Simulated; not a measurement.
## Random fluorite-type (Zr, Ce, Hf, Sn, Ti)O2 solid solution (96 atoms): a reference run and its variants

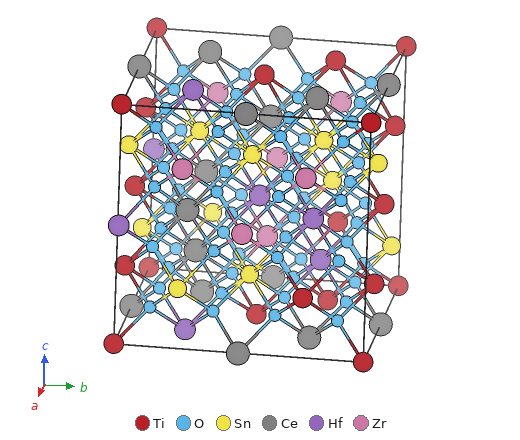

The cell (titanium red, oxygen blue, tin yellow, cerium grey, hafnium purple, zirconium pink). Some periodic images of atoms are drawn too.

The cell holds 96 atoms: 7 Ti, 64 O, 8 Sn, 8 Ce, 5 Hf and 4 Zr. Its edges and angles: a = 10.200 Å, b = 10.200 Å, c = 10.200 Å, α = 90.0°, β = 90.0°, γ = 90.0°. It derives from ZrO2 and TiO2, CeO2, HfO2 and SnO2. Fluorite-type lattice (a = 5.1 Å, the mean of the end members), 2 x 2 x 2 cells, metal sites filled at random with 4 Zr, 8 Ce, 5 Hf, 8 Sn, 7 Ti; not relaxed, displaced by a Gaussian of 0.02 Å.

Geometry: as built.

Reference run: Kohn-Sham DFT, PBE, PAW (set soft_2), plane waves, cutoff 420 eV, Γ point, fixed occupations.

* r.m.s. force component: 0.9704 eV/Å
* pressure: 10.38 GPa
* gap (highest filled to lowest empty level): 1.346 eV
* SCF cycles: 13
* time: 36 s on 4 threads of Arm Neoverse V2, shared host

In doubt: a part-filled 4f shell, where there is one, can sit in one of many states (in some of the runs), so energies may not be the lowest and differences between runs may mislead; derivatives with an open 4f shell can jump between states (in some of the runs), which bears on forces and vibrations.

Q: Estimate how much each variant changes the results, and its time and memory.
- functional BLYP
- accuracy low
- charge +1 (smearing 0.025 eV, spin polarised)
- functional revPBE
- functional r2SCAN (500 eV)
- own harder PAW set (930 eV)
- crystal.symmetry.detect = false and scf.algorithm = "density_mixing"

Differences are against the plane-wave reference (Kohn-Sham DFT, PBE, PAW (set soft_2), plane waves), whose r.m.s. force component is 0.970 eV/Å. Energies are set beside the reference only for runs with its functional, potentials and electron count. Times are for 4 threads of Arm Neoverse V2, shared host. The reference's time includes ELF and grids, which some other runs skip.

```
                                                                 run  Δ force, r.m.s. (meV/Å)  share of r.m.s. force (%)  Δ energy (meV/atom)  Δ pressure (GPa)  Δ gap (eV)  cycles     time  host memory (GiB)
                                                           reference                        -                          -                    -                 -           -      13     36 s                1.9
                                                     functional BLYP                     64.2                       6.61                    -              7.40      0.0106      14     36 s                1.9
                                                        accuracy low                        0                          0                    0                 0           0      13     35 s                1.9
                       charge +1 (smearing 0.025 eV, spin polarised)                     42.1                       4.33                    -                 -           -      30  6.9 min                3.2
                                                   functional revPBE                     6.44                      0.664                    -              3.39      0.0368      14     35 s                1.9
                                          functional r2SCAN (500 eV)                     89.6                       9.23                    -             -5.25       0.326      15     80 s                3.4
                                         own harder PAW set (930 eV)                     5.05                      0.521                    -            0.0485     -2.0e-4      30  4.8 min                7.2
crystal.symmetry.detect = false and scf.algorithm = "density_mixing"                        0                          0                    -                 0           0      13     34 s                1.9
```

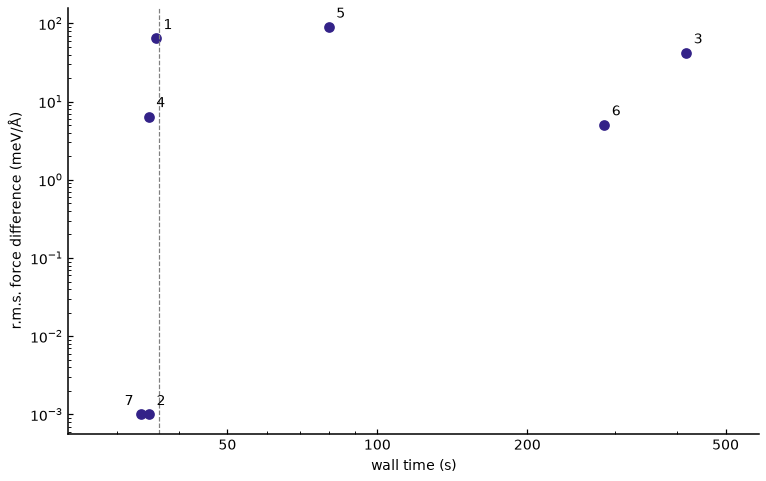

Force difference from the reference against wall time; the dashed line marks the reference's time. Points: 1 functional BLYP; 2 accuracy low; 3 charge +1 (smearing 0.025 eV, spin polarised); 4 functional revPBE; 5 functional r2SCAN (500 eV); 6 own harder PAW set (930 eV); 7 crystal.symmetry.detect = false and scf.algorithm = "density_mixing".

Accuracy low had no effect here: forces stay within 0.002 meV/Å and the energy within 0.002 meV/atom. Among the changes of functional, dispersion, potentials or spin set against this reference, functional r2SCAN (500 eV) moves the forces most, by 90 meV/Å r.m.s. (9.2 %). The setting crystal.symmetry.detect = false and scf.algorithm = "density_mixing" changes forces by 0 meV/Å r.m.s. The main run has no spin polarisation, so moments on Ce can't form in it, and no Hubbard term.

[Logs are printed without paths, hosts, clocks, repeated set-up lines and the standing remarks that a program may print on its own settings, such as how far it seeks lower states.]

[Hosts, paths, dates, database ids (printed as entryN), source tags and the programs' standing remarks are cut or masked in the printed files.]
